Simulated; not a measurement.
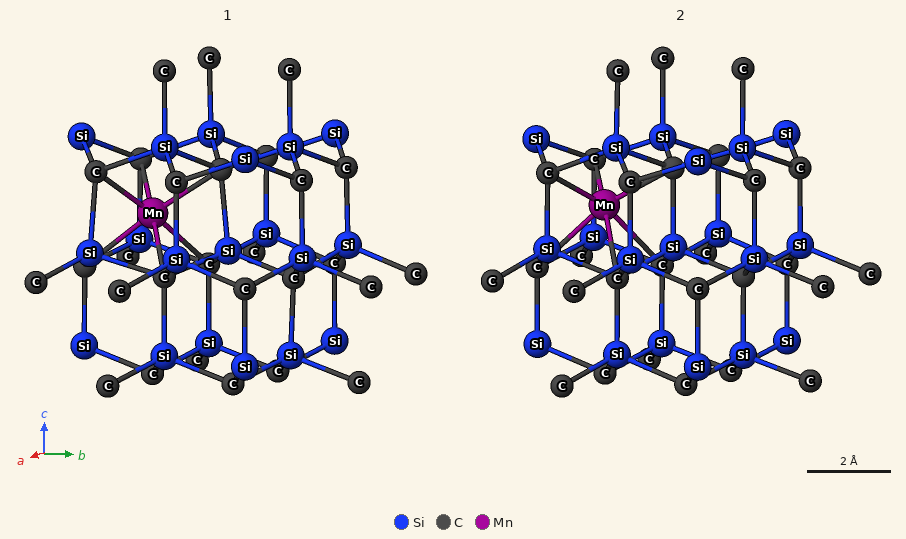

Two geometries of a defect cell of composition Si$_{128}$C$_{128}$Mn (cell charge +2), drawn at one scale. One is the start of a relaxation, the other its converged end. A ball-and-stick model of the atoms within 5.0 Å of the atom that moves most (axes of the cell of the calculation (origin shifted)), seen slightly off an axis.

Method: DFT, PBEsol, PAW, plane waves. Settings: plane-wave cutoff 420 eV; k-point mesh 1 × 1 × 1; mesh shifted by (0.25, 0.25, 0.25); collinear spin; atoms relaxed in a fixed cell; force threshold 0.03 eV/Å; at most 80 steps.

Q: Which of the two is the end point?

A: Structure 1 is the relaxed one. After 5 geometry steps the energy has fallen by 6.079 eV per cell of the calculation. The largest force component goes from 5.7 to 0.021 eV/Å. A Si atom moves most: 0.22 Å roughly along [0 3 −1]. By element the largest moves are Si 0.22 Å, Mn 0.20 Å, C 0.12 Å. The lattice vectors keep their values. Some distances before and after: Si–Si 3.061 → 3.397 Å, Mn–Si 2.331 → 2.572 Å, Mn–Si 2.356 → 2.570 Å, C–Mn 2.405 → 2.224 Å. Among the angles between lasting bonds that change: Si–C–Si 108.7° → 122.4°, Si–C–Si 109.5° → 122.4°, C–Mn–C 164.2° → 174.8°.

Limits of the set-up: the cell is charged, on a uniform background, and energies carry no finite-size correction.

The PBEsol relaxation behind this (257 atoms in its input) took 23 s (wall time) on one NVIDIA GB200 GPU, with 8 threads of Arm Neoverse V2. Command: `dft run in.yaml --threads 8 --pin off --max-ram 118750MiB --runs-dir r --events-out ev --progress --plain --backend cuda --devices 0, --max-vram 170GiB`. The host was shared with other jobs. The program was a development build.
